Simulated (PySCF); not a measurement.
**AlB2FH2 (SMILES [F][Al]1[BH][BH]1): density, localisation and related maps**

Input file:

```
from pyscf import gto, dft

system = gto.Mole()
system.atom = 'geometry.xyz'
system.verbose = 3
system.charge = 0
system.max_memory = 3720
system.spin = 0
system.basis = 'def2-tzvpd'
system.build()

mf = dft.RKS(system)
mf.xc = 'pbe0'
mf = mf.density_fit(auxbasis='def2-universal-jkfit')
mf.grids.level = 3
mf.max_cycle = 100
mf.conv_tol = 1e-09
mf.kernel()
if not mf.converged:
    mf = mf.newton().run(mf.mo_coeff, mf.mo_occ)

e_final = mf.e_tot
print('E = %.10f Eh' % e_final)
grad = mf.nuc_grad_method().kernel()
dip = mf.dip_moment()
pop, q = mf.mulliken_pop()
```

Launched as:

```sh
OMP_NUM_THREADS=2 python job.py
```

Geometry: PBE0-D3(BJ)/def2-SVP.

These are results of PySCF, Gaussian-basis quantum chemistry of an isolated molecule with PySCF, energy and nuclear gradient, functional PBE0, not measurements.

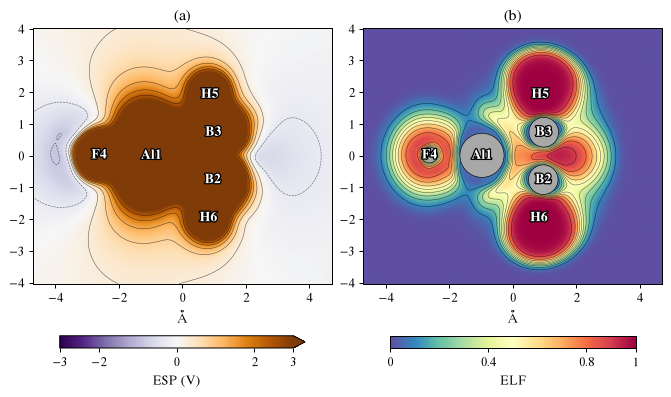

Figure 1. (a) electrostatic potential; (b) ELF on the molecular plane. Grey discs cover the atomic cores in the ELF map.

Q: Interpret the plot.

A:
- The plane passes through Al, B, F and H nuclei.
- B–B (1.49 Å): the ELF peaks at about 0.90 between the atoms; a covalent bond.
- Al–F (1.66 Å): the ELF peaks at about 0.85 in the valence shell of F, 0.6 Å from its nucleus, and is about 0.40 at the midpoint.
- Al–B (2.08 Å): the ELF peaks at about 0.70 in the valence shell of B, 1.0 Å from its nucleus, and is about 0.65 at the midpoint.
- B–H (1.20 Å): the ELF climbs to about 1 towards the hydrogen, as it does in any bond to H: a covalent bond by its length.
- The ELF also peaks beside F4, away from the bonds: lone-pair regions.
- In this plane, outside the dense part of the molecule, the potential is most negative (−0.9 V) near F4.

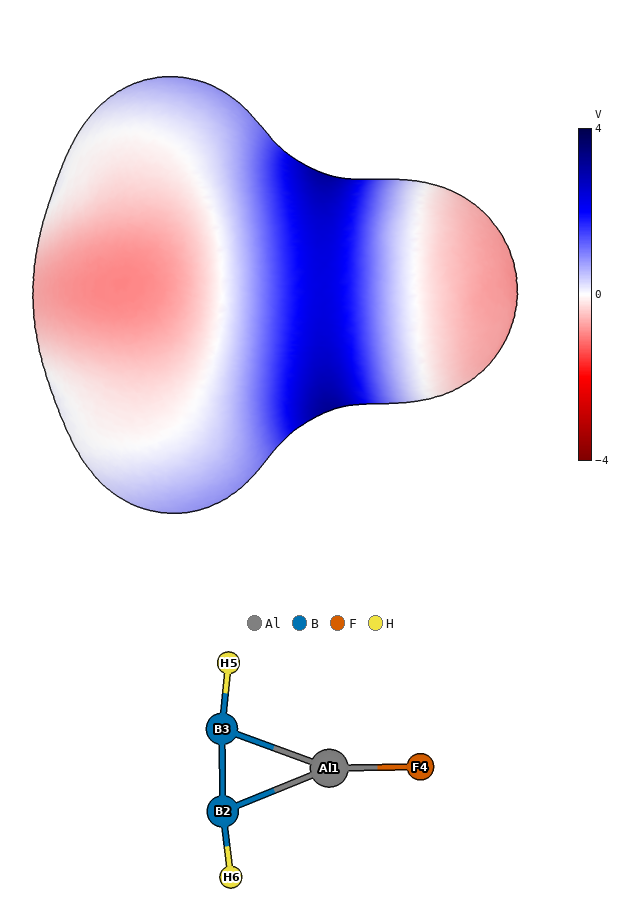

Figure 2. The molecular electrostatic potential painted on the density surface at 0.002 e/bohr³, seen at a tilt; red is negative and blue positive. The bare structure is drawn below in the same view.

Q: Which sites attract a positive test charge, and which a negative one?

A: A positive charge is drawn to the negative regions and a negative charge to the positive ones. The most negative region (about −0.9 V) lies over H5, the most positive (about +3.0 V) over Al1.

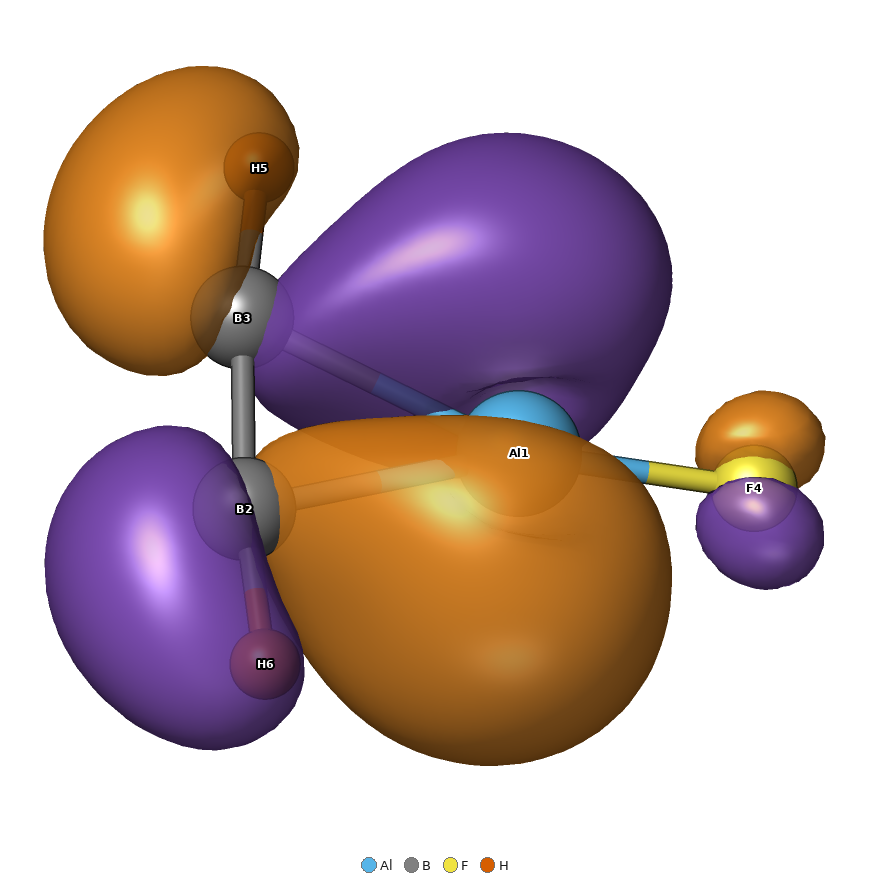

Figure 3. One frontier orbital at ±0.1 Å⁻³ᐟ² (orange and purple are the two phases), seen at a tilt.

Q: Which orbital is it: HOMO or LUMO?

A: The LUMO, at −2.31 eV. It lies mainly on Al1 (about 50 %), B2 (about 20 %) and B3 (about 20 %); it is symmetric in the molecular plane (an in-plane orbital: σ, lone-pair or in-plane π type).

The PySCF run behind this (6 atoms in its input) took 15 s (wall time) on 2 threads of Intel Xeon Platinum 8488C (Sapphire Rapids). The host was shared with other jobs.
